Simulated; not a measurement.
# States layer by layer in four layers of 2H-MoSe₂

The density of states of four layers of 2H-MoSe₂, projected onto the atoms of each layer (PBE-D3(BJ), 18 × 18 k-points in the plane). Symbols along the top name the layers, the dashed line is the valence edge. The brightest or darkest 1 % of values share one colour.

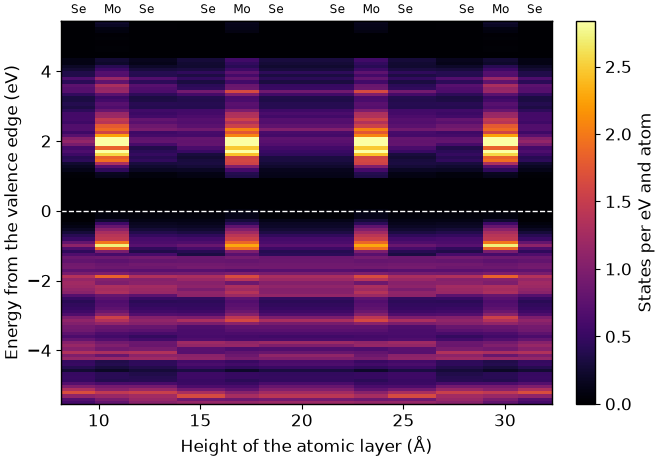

On this mesh of k-points the gap is 0.88 eV, and no layer has states in it. In the top 1 eV of the valence band the Mo layers at 10.7, 17.0, 23.4 and 29.8 Å have the most states per atom (0.97 per eV), in the lowest 1 eV of the conduction band the Mo layers at 10.7, 17.0, 23.4 and 29.8 Å (1.35).

Unless a measurement is named, the values are calculated.

Measured cost: 54 s on 4 threads of Intel Xeon 6975P-C (Granite Rapids), shared host (SCF, bands and DOS, PBE-D3(BJ), MoSe2, 12 atoms, k-mesh 18×18×1, cutoff 420 eV).
